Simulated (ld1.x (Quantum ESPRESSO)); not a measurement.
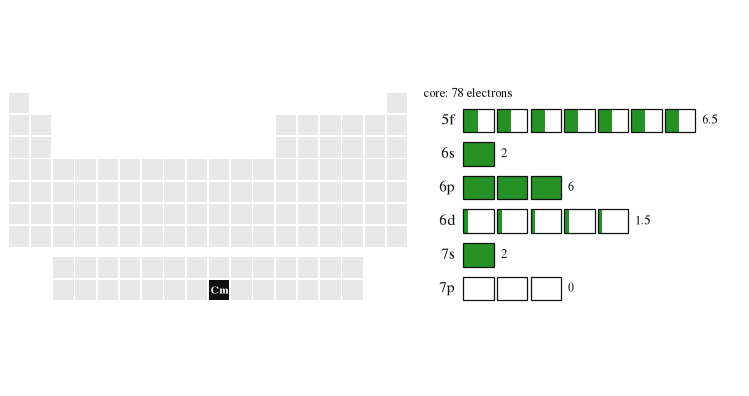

Left, the place of curium in the periodic table; right, the valence shells of the reference configuration: a box for each of the 2l + 1 orbitals, shaded by the share of the shell that is filled, with the electron count at the right.

Cm: pseudopotential generation

Curium (Cm, Z = 96), core [Xe] 4f14 5d10, reference valence 5f6.5 6s2 6p6 6d1.5 7s2 7p0, valence charge 18. Level asked for: PAW potential, PBE, scalar-relativistic, made with ld1.x (Quantum ESPRESSO) 7.5.

**Input**
```
 &input
   title='Cm', zed=96., rel=1, dft='PBE', iswitch=3,
   config='[Rn] 5f6.5 6d1.5 7s2 7p0',
   nld=4, rlderiv=3.35, eminld=-6.0, emaxld=5.0, deld=0.02
 /
 &inputp
   pseudotype=3, lpaw=.true., tm=.true., lloc=-1, rcloc=2.30,
   nlcc=.true., new_core_ps=.true., rcore=0.75,
   which_augfun='PSQ', rmatch_augfun_nc=.true.,
   file_pseudopw='Cm.UPF', file_wfcaegen='ae.wfc', file_wfcncgen='nc.wfc', file_beta='beta', file_chi='chi', file_wfcusgen='us.wfc'
 /
8
6S  1  0   2.00   0.00  1.70  2.15  0.0
7S  2  0   2.00   0.00  1.70  2.15  0.0
6P  2  1   6.00   0.00  2.50  2.90  0.0
7P  3  1   0.00   0.00  2.50  2.90  0.0
6D  3  2   1.50   0.00  2.60  3.10  0.0
6D  3  2   0.00   0.40  2.60  3.10  0.0
5F  4  3   6.50   0.00  0.90  1.25  0.0
5F  4  3   0.00   1.00  0.90  1.25  0.0
 &test
   configts(1)='5f6.5 6s2 6p6 6d1.5 7s2 7p0'
 /
```

Launched with:
```bash
ld1.x < Cm.in > Cm.out
```

**Output**
```
     Program LD1 v.7.5
     --------------------------- All-electron run ----------------------------

     Cm
     scalar relativistic calculation

     atomic number is 96.00
     dft =PBE   lsd =0 sic =0 latt =0  beta=0.20 tr2=1.0E-14
     Exchange-correlation= PBE
                           (   1   4   3   4   0   0   0)
     mesh =1295 r(mesh) = 100.54967 a.u. xmin = -7.00 dx = 0.01250
     1 Ry =  13.60569312 eV, c = 137.03599908

     n l     nl                  e(Ry)          e(Ha)          e(eV)
     1 0     1S 1( 2.00)     -9480.4632     -4740.2316   -128988.2729
     2 0     2S 1( 2.00)     -1802.3788      -901.1894    -24522.6132
     2 1     2P 1( 6.00)     -1471.9602      -735.9801    -20027.0382
     3 0     3S 1( 2.00)      -461.6378      -230.8189     -6280.9026
     3 1     3P 1( 6.00)      -370.9347      -185.4673     -5046.8232
     4 0     4S 1( 2.00)      -120.9076       -60.4538     -1645.0320
     4 1     4P 1( 6.00)       -91.3606       -45.6803     -1243.0244
     3 2     3D 1(10.00)      -297.8646      -148.9323     -4052.6545
     5 0     5S 1( 2.00)       -27.7056       -13.8528      -376.9541
     5 1     5P 1( 6.00)       -18.3791        -9.1896      -250.0609
     4 2     4D 1(10.00)       -63.5699       -31.7849      -864.9121
     6 0     6S 1( 2.00)        -4.2405        -2.1203       -57.6955
     5 2     5D 1(10.00)        -9.0759        -4.5379      -123.4836
     4 3     4F 1(14.00)       -34.7657       -17.3829      -473.0120
     6 1     6P 1( 6.00)        -1.9972        -0.9986       -27.1734
     5 3     5F 1( 6.50)        -0.6383        -0.3191        -8.6840
     6 2     6D 1( 1.50)        -0.1799        -0.0899        -2.4475
     7 0     7S 1( 2.00)        -0.3493        -0.1746        -4.7520
     7 1     7P 1( 0.00)        -0.0851        -0.0426        -1.1581

     final scf error:  4.8E-15 reached in  36 iterations

     Etot =  -62451.113018 Ry,  -31225.556509 Ha, -849690.678910 eV

     Ekin =   75031.929720 Ry,   37515.964860 Ha, 1020861.410200 eV
     Encl = -159510.419474 Ry,  -79755.209737 Ha,-2170249.817284 eV
     Eh   =   23047.085122 Ry,   11523.542561 Ha,  313571.567543 eV
     Exc  =   -1019.708386 Ry,    -509.854193 Ha,  -13873.839369 eV

     normalization and overlap integrals

     s(1S/1S) =  1.000000  <r> =   0.0128  <r2> =    0.0002  r(max) =   0.0075
     s(2S/2S) =  1.000000  <r> =   0.0536  <r2> =    0.0034  r(max) =   0.0450
     s(2P/2P) =  1.000000  <r> =   0.0506  <r2> =    0.0031  r(max) =   0.0392
     s(3S/3S) =  1.000000  <r> =   0.1385  <r2> =    0.0220  r(max) =   0.1285
     s(3P/3P) =  1.000000  <r> =   0.1439  <r2> =    0.0240  r(max) =   0.1318
     s(4S/4S) =  1.000000  <r> =   0.2986  <r2> =    0.1006  r(max) =   0.2860
     s(4P/4P) =  1.000000  <r> =   0.3237  <r2> =    0.1189  r(max) =   0.3082
     s(3D/3D) =  1.000000  <r> =   0.1312  <r2> =    0.0201  r(max) =   0.1079
     s(5S/5S) =  1.000000  <r> =   0.6127  <r2> =    0.4194  r(max) =   0.5831
     s(5P/5P) =  1.000000  <r> =   0.6920  <r2> =    0.5371  r(max) =   0.6526
     s(4D/4D) =  1.000000  <r> =   0.3351  <r2> =    0.1291  r(max) =   0.3082
     s(6S/6S) =  1.000000  <r> =   1.3366  <r2> =    1.9953  r(max) =   1.2345
     s(5D/5D) =  1.000000  <r> =   0.8032  <r2> =    0.7320  r(max) =   0.7303
     s(4F/4F) =  1.000000  <r> =   0.3275  <r2> =    0.1250  r(max) =   0.2653
     s(6P/6P) =  1.000000  <r> =   1.6658  <r2> =    3.1259  r(max) =   1.4706
     s(5F/5F) =  1.000000  <r> =   1.2031  <r2> =    1.7729  r(max) =   0.9145
     s(6D/6D) =  1.000000  <r> =   3.0282  <r2> =   11.1349  r(max) =   2.1938
     s(7S/7S) =  1.000000  <r> =   3.7460  <r2> =   15.9097  r(max) =   3.1920
     s(7P/7P) =  1.000000  <r> =   5.8385  <r2> =   39.4469  r(max) =   4.7028

     ------------------------ End of All-electron run ------------------------

     --------------------- Generating PAW atomic setup --------------------

      Generating local potential from pseudized AE potential:
      Matching radius rcloc =   2.3000

      Local pseudo, rcloc= 2.306 Estimated cut-off energy=     4.75 Ry

      Computing core charge for nlcc:

       r > 0.76 : true rho core
      Core charge pseudized with two Bessel functions
      Integrated core pseudo-charge :  28.87
      Wfc-us  6S rcutus= 2.140  Estimated cut-off energy=    12.22 Ry
      Wfc-us  7S rcutus= 2.140  Estimated cut-off energy=    24.43 Ry
      Wfc-us  6P rcutus= 2.888  Estimated cut-off energy=    10.50 Ry
      Wfc-us  7P rcutus= 2.888  Estimated cut-off energy=    19.54 Ry
      Wfc-us  6D rcutus= 3.113  Estimated cut-off energy=    11.82 Ry
      Wfc-us  6D rcutus= 3.113  Estimated cut-off energy=    15.38 Ry
      Wfc-us  5F rcutus= 1.234  Estimated cut-off energy=   102.60 Ry
      Wfc-us  5F rcutus= 1.234  Estimated cut-off energy=   109.29 Ry

     Required augmentation: PSQ   radius:    3.100000

     Q pseudized with Bessel functions
     Expected ecutrho=     695.7790 due to l1=  3   l2=  3

 %%%%%%%%%%%%%%%%%%%%%%%%%%%%%%%%%%%%%%%%%%%%%%%%%%%%%%%%%%%%%%%%%%%%%%%%%%%%%%
     Error in routine new_paw_hamiltonian (1):
     negative rho
 %%%%%%%%%%%%%%%%%%%%%%%%%%%%%%%%%%%%%%%%%%%%%%%%%%%%%%%%%%%%%%%%%%%%%%%%%%%%%%

     stopping ...
```

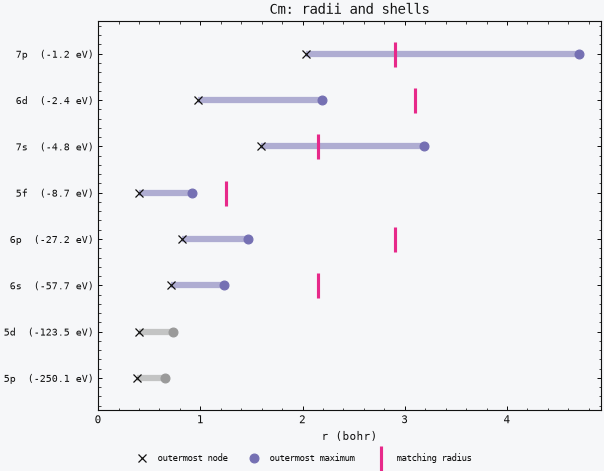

Outer shells of the all-electron reference atom: each bar runs from the outermost node (or the nucleus) to the outermost maximum of u(r); the tick is the radius chosen for the pseudo-wave. Shells without a tick have no pseudo-wave of their own. Levels, nodes and maxima are from ld1.x, scalar-relativistic.

- Radii against the shells: 6s: 2.15 bohr, outside the maximum; 6p: 2.90 bohr, outside the maximum; 5f: 1.25 bohr, outside the maximum; 7s: 2.15 bohr, between node and maximum; 6d: 3.10 bohr, outside the maximum; 7p: 2.90 bohr, between node and maximum.

**Outcome**

```
quantity                      value
 outcome        ended with an error
hardware  1 CPU thread, shared host
```

**What went wrong**

The generator stopped with the message “new_paw_hamiltonian: negative rho”. In words: the spherical valence density built from the smooth waves and the augmentation charge turned negative at some radius.

Timing: the run behind this lasted 0.29 s of wall time on one thread (processor not recorded).
